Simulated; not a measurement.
## From LDA to G0W0: CsH (rocksalt (001) film, 5 layers)

Aim: the quasiparticle gap of CsH (rocksalt (001) film, 5 layers), starting from LDA.

Method: LDA, then G0W0 on it, plane waves, PAW.

**1. The structure**

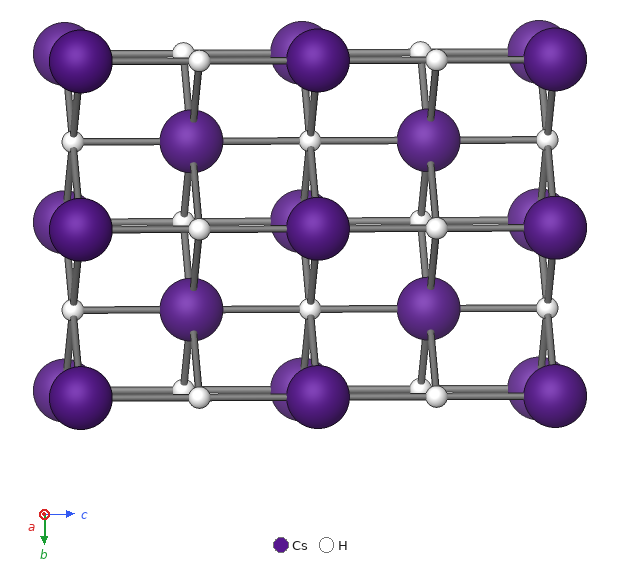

The starting structure, seen from the side, with the c axis across the page (caesium purple, hydrogen white). 1×2×1 cells are drawn. Some periodic images of atoms are drawn too.

The cell holds 10 atoms: 5 Cs and 5 H. Cell: a = 4.509 Å, b = 4.509 Å, c = 52.700 Å, α = 90.0°, β = 90.0°, γ = 90.0°. It derives from CsH. Vacuum lies along c.

The start is a generated structure, not a measured one. Spin-orbit coupling is left out unless a step names it. The Coulomb interaction is cut off across the vacuum.

**2. Relaxing the structure**

A relaxation at this level of theory: leftover forces would pass straight into the levels.

This step: DFT, LDA, plane waves, PAW; PAW set soft_1.

input.yaml

```yaml
crystal:
  lattice:
    - [4.5085128368, 0.0, 0.0]
    - [0.0, 4.5085128368, 0.0]
    - [0.0, 0.0, 52.7]
  atoms:
    - { symbol: Cs, position: [0.0, 0.0, 0.3790132827] }
    - { symbol: H, position: [0.5, 0.5, 0.3790132827] }
    - { symbol: Cs, position: [0.5, 0.5, 0.4395066413] }
    - { symbol: H, position: [0.0, 0.0, 0.4395066413] }
    - { symbol: Cs, position: [0.0, 0.0, 0.5] }
    - { symbol: H, position: [0.5, 0.5, 0.5] }
    - { symbol: Cs, position: [0.5, 0.5, 0.5604933587] }
    - { symbol: H, position: [0.0, 0.0, 0.5604933587] }
    - { symbol: Cs, position: [0.0, 0.0, 0.6209867173] }
    - { symbol: H, position: [0.5, 0.5, 0.6209867173] }
  periodic: [true, true, false]
kpoints:
  mp_grid: { grid: [6, 6, 1] }
hamiltonian:
  xc: lda
  pseudopotentials: { kind: paw, paw: { folder: soft_1 }, xc_functional: pbe }
scf:
  occupations: { method: fermi_dirac, width: 0.02 }
relax:
  f_tol: 0.02
  max_steps: 100
```

The run is started by

```bash
> dft run input.yaml --threads 2 --pin off --max-ram 92160MiB --backend cuda --events-out ev --progress --plain --runs-dir out --devices 1 --max-vram 13GiB
```

Numbers of over 12 decimals in the logs are rounded to 6 here.

Output:

```text
GPUs: using 1 of 1 available (devices: 1).
Engine: dft, x86_64-unknown-linux-gnu
Pseudopotentials: kind: paw
Pseudopotential: Cs, paw, valence charge 9, recommended cutoff 420 eV (normal), soft_1/Cs.paw
Pseudopotential: H, paw, valence charge 1, recommended cutoff 420 eV (normal), soft_1/H.paw
Functional definition: SPW92
  exchange = slater_x
  correlation = pw_c
device memory: the entry about to start is reckoned to put 3.9 GiB on a device that reports 37.3 GiB free (of which the cap on the GPU budget leaves the run 13.0 GiB)
GPU FFT provider: cuFFT
GPU libraries: cuBLAS 13.8.2, cuFFT 12.4.0, cuSOLVER 12.3.4
Crystal: 10 atoms, lattice volume = 1071.216 Å³
Basis set: ecut = 420 eV, 20993 PW (Γ)
Bands: 35, of which v1, the nominal top of the filled ones, is band 25 counted from 1 (24 counted from 0)
Symmetry: 16 space group operations
Space group: P4/mmm (ITA 123), of the structure as read, at distance tolerance 1.0e-4 Å
k-points: 10 of 36
Non-local potential: Cs, projectors of the file, l = 0: 3, l = 1: 2, l = 2: 2, l = 3: 2
Non-local potential: H, projectors of the file, l = 0: 2, l = 1: 1
PAW form: soft (Blöchl's): semilocal exchange-correlation on the pseudo side does not see the compensation charge
PAW frozen core: Cs, regenerated for the run's functional, and the local potential with it (the file was generated under x = pbe(κ = 0.804, μ = 0.219515), c = pbe(β = 0.066725))
PAW one-centre angular grid: Cs, 194 points (default); XC on 64 Gauss nodes
PAW one-centre angular grid: H, 110 points (default); XC on 64 Gauss nodes
Initial density: superposition of atomic densities (neutral atoms: chi_scale 0, normalization atom)
Initial wavefunctions: pseudopotential atomic-orbital guess
GPU buffer pool allocated for 368640 grid points (all kernels)
GPU transforms: local potential and band sums: pruned to the plane-wave sphere, on 32×32×360
Functional: x = slater, c = lda
SCF iter   1: F=—  HF=-27608.715050 eV  |F-HF|=—  |Δ(HF+E_count)|=         —  Δρ=2.28e-2  dr2=1.08e1  ethr=3.10e-3  ⟨swp⟩=24.2  Hψ=3626  notcnv=0
preconditioner: auto → Resta (q_TF=auto, 1.637 Å⁻¹)  ε∞=1.5  [insulator: Δε(μ)=3.594 eV  Ē_g=10.040 eV  σ=0.020 eV  W_gap=1.00  n_scr=86 (ndim 8)  ℏωp=7.2 eV  f_vac=0.639  D(μ)=0.00/eV (n_scr^D=0)  ε∞_Penn≈1.5  vacuum switching on, ρ_ref=7.3e-3 e/Å³]
SCF iter   2: F=—  HF=-27604.775696 eV  |F-HF|=—  |Δ(HF+E_count)|=    3.94e0  Δρ=4.97e-3  dr2=7.36e-1  ethr=3.10e-3  ⟨swp⟩=3.8  Hψ=814  notcnv=0  defer=45
SCF iter   3: F=—  HF=-27604.599075 eV  |F-HF|=—  |Δ(HF+E_count)|=   1.77e-1  Δρ=2.54e-3  dr2=5.21e-2  ethr=1.47e-3  ⟨swp⟩=2.7  Hψ=567  notcnv=0  defer=45
SCF iter   4: F=—  HF=-27604.606967 eV  |F-HF|=—  |Δ(HF+E_count)|=   7.89e-3  Δρ=4.74e-4  dr2=7.74e-3  ethr=1.04e-4  ⟨swp⟩=4.4  Hψ=643  notcnv=0  defer=47
SCF iter   5: F=—  HF=-27604.605389 eV  |F-HF|=—  |Δ(HF+E_count)|=   1.58e-3  Δρ=1.35e-4  dr2=4.31e-4  ethr=1.55e-5  ⟨swp⟩=3.6  Hψ=629  notcnv=0  defer=45
SCF iter   6: F=—  HF=-27604.605327 eV  |F-HF|=—  |Δ(HF+E_count)|=   6.27e-5  Δρ=3.53e-5  dr2=1.14e-5  ethr=8.61e-7  ⟨swp⟩=2.6  Hψ=576  notcnv=0  defer=45
SCF iter   7: F=-27604.605335 eV  HF=-27604.605336 eV  |F-HF|=1.63e-6  |Δ(HF+E_count)|=   9.49e-6  Δρ=9.50e-6  dr2=2.56e-6  ethr=2.00e-8  ⟨swp⟩=5.1  Hψ=1301  notcnv=0
SCF 1 converged in 7 iterations: F = -27604.605335 eV  dr2 = 2.56e-6
  greatest PAW one-centre occupation: 0.928 electrons in one spin orbital (limit 2), on the Cs atom at site 6 (counted from 0), in its partial waves of l = 0
relax step   1: F+E_penalty+E_count = -27604.60533452 eV  Δ(F+E_penalty+E_count) = +0.000e0 eV  max|allowed force component| = 1.229e-1 eV/Å  Δτ_max = 0.0000 Å  (7 SCF iters, dr2 threshold 1.00e-5 eV, accepted)
[...]
relax step   2: F+E_penalty+E_count = -27604.65412917 eV  Δ(F+E_penalty+E_count) = -4.879e-2 eV  max|allowed force component| = 7.229e-2 eV/Å  Δτ_max = 0.1912 Å  (6 SCF iters, dr2 threshold 9.45e-7 eV, accepted)
[...]
relax step   3: F+E_penalty+E_count = -27604.66953841 eV  Δ(F+E_penalty+E_count) = -1.541e-2 eV  max|allowed force component| = 5.743e-2 eV/Å  Δτ_max = 0.1741 Å  (7 SCF iters, accepted)
[...]
relax step   4: F+E_penalty+E_count = -27604.67530496 eV  Δ(F+E_penalty+E_count) = -5.767e-3 eV  max|allowed force component| = 2.169e-2 eV/Å  Δτ_max = 0.1097 Å  (6 SCF iters, dr2 threshold 1.14e-6 eV, accepted)
[...]
relax step   5: F+E_penalty+E_count = -27604.67606314 eV  Δ(F+E_penalty+E_count) = -7.582e-4 eV  max|allowed force component| = 2.607e-3 eV/Å  Δτ_max = 0.0226 Å  (6 SCF iters, accepted)
SCF converged after 6 iterations
Free energy (F): -27604.676063 eV
Harris-Foulkes:  -27604.676063 eV  (|F-HF|=5.73e-9)
Internal energy: -27604.676063 eV  (E = F + TS)
E sigma→0 (E₀):  -27604.676063 eV
Fermi energy:    -2.340340 eV
--- Per-component energies (eV) ---
  E_band       = -640.639706
  E_kinetic    = 782.561273
  E_local      = -92563.725533  (includes V_loc(G=0)·N_el)
  E_nonlocal   = 127.630570
  E_hartree    = 45904.085262
  E_xc         = -932.926593
  E_vxc        = -744.618319  (∫ρ·V_xc dr)
  E_paw        = -24484.677663  (= ΣΔE_a)
  E_vpaw       = -50.657060  (= ΣTr[D̂ρ^β])
  E_aug_tail   = -0.004014  (compensation charges beyond the density's cutoff)
  E_ewald      = 43561.027837
  E_core_change = 1.352799  (= ΣΔE_core)
  E_smearing   = -0.000000  (= −TS)
  E_closure    = -0.000000  (closes the sum)
  Σ components = -27604.676063   (vs F -27604.676063, Δ=0.00e0)
--- Forces (eV/Å), atoms counted from 1 ---
  atom   1  Cs     0.00000000     0.00000000    -0.00105303
  atom   2  H      0.00000000     0.00000000    -0.00260655
  atom   3  Cs     0.00000000     0.00000000    -0.00199734
  atom   4  H      0.00000000     0.00000000    -0.00042277
  atom   5  Cs    -0.00000000     0.00000000     0.00000000
  atom   6  H      0.00000000    -0.00000000     0.00000000
  atom   7  Cs     0.00000000     0.00000000     0.00199734
  atom   8  H      0.00000000     0.00000000     0.00042277
  atom   9  Cs     0.00000000     0.00000000     0.00105303
  atom  10  H      0.00000000     0.00000000     0.00260655
  max |Σ_I F_I| component: 8.67e-19 eV/Å
--- Relaxed structure (5 steps of the walk, 5 accepted, 0 SCFs on fresh bases) ---
  F+E_penalty+E_count = -27604.67606314 eV   max|allowed force component| = 2.607e-3 eV/Å
  cell:  # Å, volume = 1071.2165 Å³
    - [4.5085128368, 0.0, 0.0]
    - [0.0, 4.5085128368, 0.0]
    - [0.0, 0.0, 52.7]
  atoms:
    - { symbol: Cs, position: [0, 0, 0.385145] }
    - { symbol: H, position: [0.5, 0.5, 0.386237] }
    - { symbol: Cs, position: [0.5, 0.5, 0.442670] }
    - { symbol: H, position: [0, 0, 0.441936] }
    - { symbol: Cs, position: [0, 0, 0.5] }
    - { symbol: H, position: [0.5, 0.5, 0.5] }
    - { symbol: Cs, position: [0.5, 0.5, 0.557330] }
    - { symbol: H, position: [0, 0, 0.558064] }
    - { symbol: Cs, position: [0, 0, 0.614855] }
    - { symbol: H, position: [0.5, 0.5, 0.613763] }
```

Run time: 15 s. Hardware: 1 × NVIDIA H100 80GB HBM3 (shared by 6 runs) with 2 threads of AMD EPYC 7R13 (Zen 3), shared host; peak memory 1.1 GiB.

Step by step:

| step | energy less that of the first step (eV) | largest force component (eV/Å) |
| --- | --- | --- |
| 1 | 0.0000 | 0.1229 |
| 2 | -0.0488 | 0.0723 |
| 3 | -0.0642 | 0.0574 |
| 4 | -0.0700 | 0.0217 |
| 5 | -0.0707 | 0.0026 |

The run keeps the 16 symmetry operations that it works with, so distortions that break them were not tested.

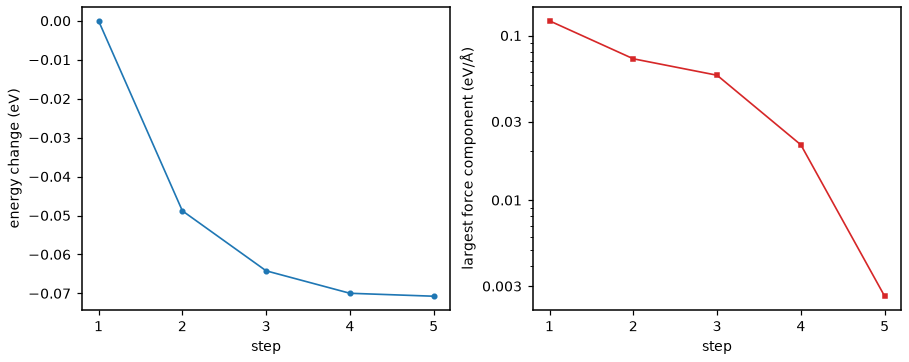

Energy and largest force along the relaxation.

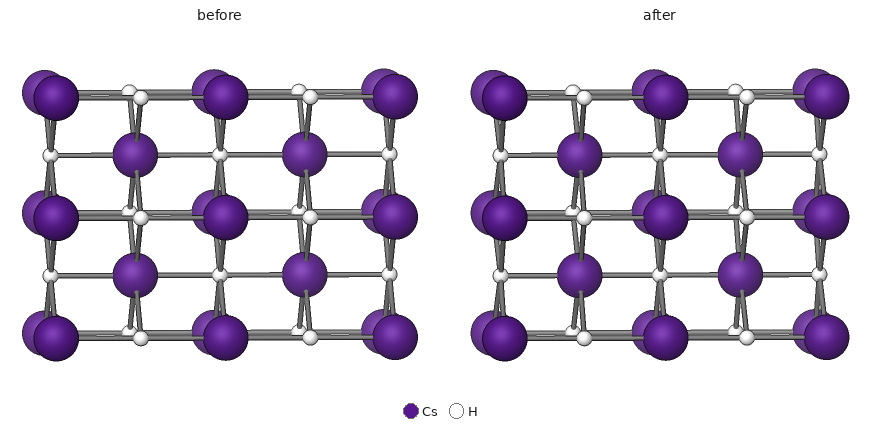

The structure before and after the relaxation, drawn at the same scale.

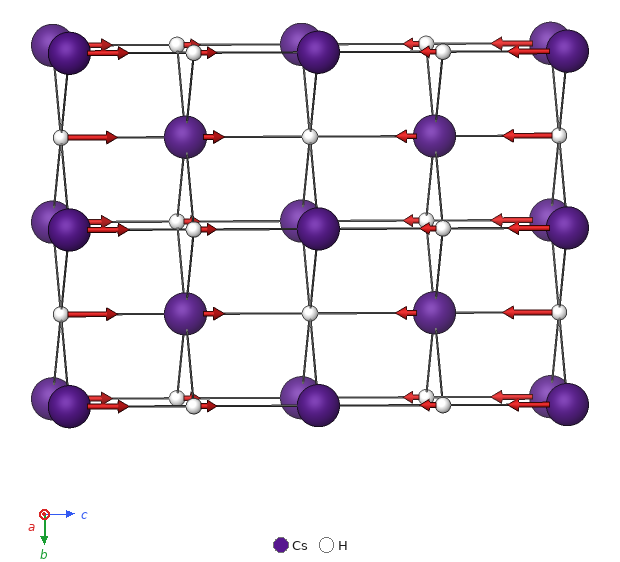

Displacements in the relaxation, exaggerated; the longest in the cell stands for 0.38 Å. 1×2×1 cells are drawn. Some periodic images of atoms are drawn too.

The atoms that moved most (Å):

| atom | dx | dy | dz | length |
| --- | --- | --- | --- | --- |
| H2 | 0.000 | 0.000 | 0.381 | 0.381 |
| H10 | 0.000 | 0.000 | -0.381 | 0.381 |
| Cs9 | 0.000 | 0.000 | -0.323 | 0.323 |
| Cs1 | 0.000 | 0.000 | 0.323 | 0.323 |
| Cs3 | 0.000 | 0.000 | 0.167 | 0.167 |
| Cs7 | 0.000 | 0.000 | -0.167 | 0.167 |
| H4 | 0.000 | 0.000 | 0.128 | 0.128 |
| H8 | 0.000 | 0.000 | -0.128 | 0.128 |

**3. Bands along the symmetry lines**

The cheap functional maps the bands first; the places of the edges decide which points the dearer methods must see.

The cell differs from the one that the last finished run ended in (c 52.700 → 47.400 Å).

input.yaml

```yaml
crystal:
  lattice:
    - [4.5085128368, 0.0, 0.0]
    - [0.0, 4.5085128368, 0.0]
    - [0.0, 0.0, 47.4]
  atoms:
    - { symbol: Cs, position: [0.0, 0.0, 0.3723029353] }
    - { symbol: H, position: [0.5, 0.5, 0.3735165359] }
    - { symbol: Cs, position: [0.5, 0.5, 0.4362594546] }
    - { symbol: H, position: [0.0, 0.0, 0.4354435434] }
    - { symbol: Cs, position: [0.0, 0.0, 0.5] }
    - { symbol: H, position: [0.5, 0.5, 0.5] }
    - { symbol: Cs, position: [0.5, 0.5, 0.5637405454] }
    - { symbol: H, position: [0.0, 0.0, 0.5645564566] }
    - { symbol: Cs, position: [0.0, 0.0, 0.6276970647] }
    - { symbol: H, position: [0.5, 0.5, 0.6264834641] }
  periodic: [true, true, false]
kpoints:
  mp_grid: { grid: [4, 4, 1] }
  band_path:
    path: [[0, 0, 0], [0.5, 0, 0], [0.5, 0.5, 0], [0, 0.5, 0], [0, 0, 0]]
    npoints: 10
hamiltonian:
  xc: lda
  pseudopotentials: { kind: paw, paw: { folder: soft_1 }, xc_functional: pbe }
scf:
  occupations: { method: fermi_dirac, width: 0.02 }
  n_extra_bands: 7
output:
  eigenvalues: true
  forces: true
  stress: true
  write_density: true
  write_potential: true
  elf: true
  volumetric_format: npy
```

Output:

```text
[...]
GPUs: using 1 of 1 available (devices: 1).
[...]
GPU FFT provider: cuFFT
GPU libraries: cuBLAS 13.8.2, cuFFT 12.4.0, cuSOLVER 12.3.4
Crystal: 10 atoms, lattice volume = 963.485 Å³
Basis set: ecut = 420 eV, 18927 PW (Γ)
Bands: 32, of which v1, the nominal top of the filled ones, is band 25 counted from 1 (24 counted from 0)
Symmetry: 16 space group operations
[...]
k-points: 6 of 16
[...]
GPU buffer pool allocated for 327680 grid points (all kernels)
[...]
SCF iter   1: F=—  HF=-27608.922140 eV  |F-HF|=—  |Δ(HF+E_count)|=         —  Δρ=2.45e-2  dr2=1.10e1  ethr=3.10e-3  ⟨swp⟩=26.0  Hψ=2010  notcnv=0
[...]
SCF iter   9: F=-27604.672784 eV  HF=-27604.672784 eV  |F-HF|=5.93e-9  |Δ(HF+E_count)|=   4.29e-8  Δρ=8.01e-7  dr2=1.04e-8  ethr=2.00e-10  ⟨swp⟩=28.5  Hψ=2113  notcnv=0
SCF 1 converged in 9 iterations: F = -27604.672784 eV  dr2 = 1.04e-8
[...]
NSCF: frozen V_eff on 41 k-points
WARN: The output density's exchange-correlation potential varies sharply where the density is thin. Do not read a vacuum level from v_tot or v_xc, or from such a field of the output density. On a cell that repeats whose density bears no net charge and no dipole along the vacuum's axis use v_es (v_loc + v_h of the components); under efield.dipole_correction with no amplitude use v_es + v_field, which holds any externa [...]
SCF converged after 9 iterations
Free energy (F): -27604.672784 eV
[...]
Internal energy: -27604.672784 eV  (E = F + TS)
E sigma→0 (E₀):  -27604.672784 eV
Fermi energy:    -2.338858 eV
[...]
--- Forces (eV/Å), atoms counted from 1 ---
  atom   1  Cs     0.00000000     0.00000000    -0.00180404
  atom   2  H      0.00000000     0.00000000    -0.00175173
  atom   3  Cs     0.00000000     0.00000000    -0.00165320
  atom   4  H      0.00000000     0.00000000    -0.00081951
  atom   5  Cs    -0.00000000     0.00000000     0.00000000
  atom   6  H      0.00000000    -0.00000000     0.00000000
  atom   7  Cs     0.00000000     0.00000000     0.00165320
  atom   8  H      0.00000000     0.00000000     0.00081951
  atom   9  Cs     0.00000000     0.00000000     0.00180404
  atom  10  H      0.00000000     0.00000000     0.00175173
  max |Σ_I F_I| component: 4.93e-31 eV/Å
--- 2D stress c σ (N/m, compression-positive) ---
       -2.224773       0.000000       0.000000
        0.000000      -2.224773       0.000000
        0.000000       0.000000       0.000000
  P = ½ c Tr σ = -2.2248 N/m
--- Band table (eV; the first three rows and the last of 6) ---
  k-point 0: bands = [... 21 lower, -4.7763, -4.6605, -4.4156, -4.3959, -0.7327 (-0.7340°), -0.7323 (-0.7336°), -0.6274 (-0.6274°), -0.2614 (-0.2613°), ... 3 higher]
  k-point 1: bands = [... 21 lower, -4.2570, -4.2553, -3.9762, -3.9164, -0.6939 (-0.6939°), -0.6289 (-0.6291°), -0.4689 (-0.4689°), -0.1984 (-0.1992°), ... 3 higher]
  k-point 2: bands = [... 21 lower, -3.8735, -3.6053, -3.4793, -3.3149, -1.3587, -1.3291, -0.8780, -0.8336, ... 3 higher]
  k-point 5: bands = [... 21 lower, -4.6177, -4.3302, -4.2164, -4.0598, -0.4301, -0.4301, -0.0105, -0.0105, ... 3 higher]
  ° read free of the cell's end (the report's vacuum.weakly_bound_levels)
```

The job ended after 11 s (1 × NVIDIA H100 80GB HBM3 (shared by 6 runs) with 2 threads; peak memory 1.1 GiB; 14 s of CPU time).

Reading the cycles: dr2 is the Hartree energy of the density residual (eV), the measure of convergence; HF is the Harris–Foulkes estimate of the energy, which meets the free energy F at convergence.

Numbers from this step:

```yaml
filled_bands: 25
gap: 1.956 eV
valence_top_at: X
conduction_bottom_at: X
least_direct_gap: 1.956 eV
cell_height: 47.40 Å
thickness_between_outer_atoms: 12.11 Å
ionisation_potential_top_face: 3.315 eV
electron_affinity_top_face: 1.359 eV
```

The gap is direct, at (0.500, 0.000, 0.000).

The electronic bands at the labelled points (eV, zero at the top of the highest nominally filled band):

| point | band 22 | band 23 | band 24 | band 25 | band 26 | band 27 | band 28 | band 29 |
| --- | --- | --- | --- | --- | --- | --- | --- | --- |
| Γ | -1.46 | -1.35 | -1.10 | -1.08 | 2.58 | 2.58 | 2.69 | 3.05 |
| X | -0.56 | -0.29 | -0.16 | 0.00 | 1.96 | 1.99 | 2.44 | 2.48 |
| S | -1.30 | -1.02 | -0.90 | -0.74 | 2.88 | 2.88 | 3.30 | 3.30 |
| Y | -0.56 | -0.29 | -0.16 | 0.00 | 1.96 | 1.99 | 2.44 | 2.48 |
| Γ | -1.46 | -1.35 | -1.10 | -1.08 | 2.58 | 2.58 | 2.69 | 3.05 |

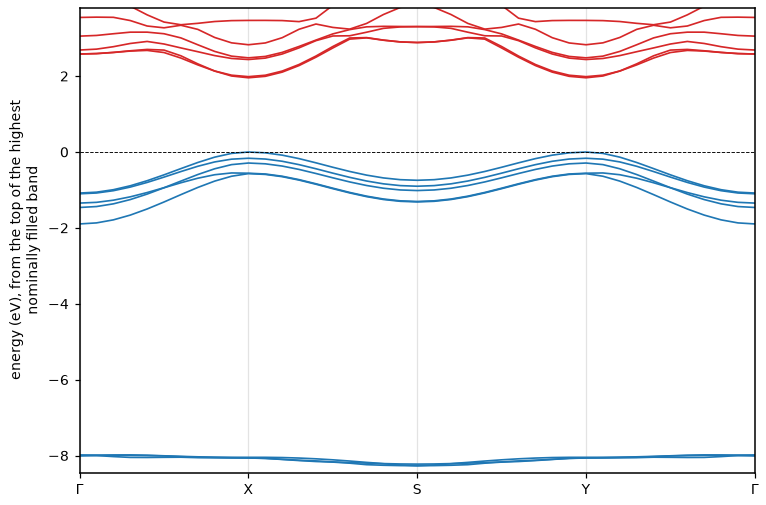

Electronic bands along the path; lines of filled and empty bands in two colours.

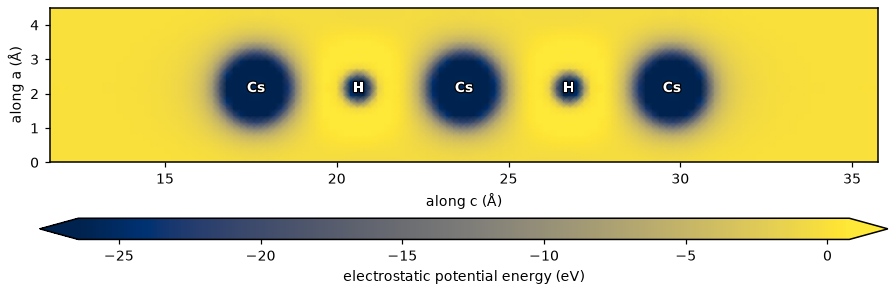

Electrostatic potential energy in the ca plane at fractional y = 0.000, with atoms of Cs and H within 0.2 Å of it. With pseudopotentials it is smooth inside the atoms' cores, unlike the true potential. The map starts off the cell's origin, so that atoms lie inside it. The far vacuum is left out of the map.

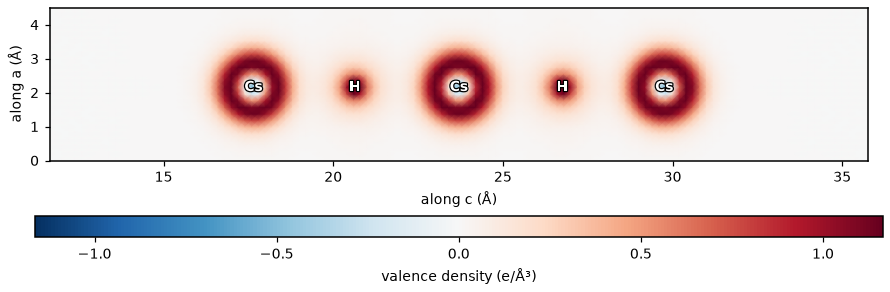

Valence density in the ca plane at fractional y = 0.000, with atoms of Cs and H within 0.2 Å of it. It is the smooth field of the valence electrons, not physical close to the nuclei. The map starts off the cell's origin, so that atoms lie inside it. The far vacuum is left out of the map.

(Continued in part 2 of 2.)

[Paths, hosts, dates, memory and timing lines, banners, echoed tables and standing remarks are left out of the program output.]

[Logs are printed without paths, hosts, clocks, repeated set-up lines and the standing remarks that a program may print on its own settings, such as how far it seeks lower states.]

[Runs of the session that timed out or met a known fault of the program may be left out.]

[Cells called generated may have been cut or substituted from an entry of the Crystallography Open Database or the Materials Project.]

[Hosts, paths, dates, database ids (printed as entryN), source tags and the programs' standing remarks are cut or masked in the printed files.]
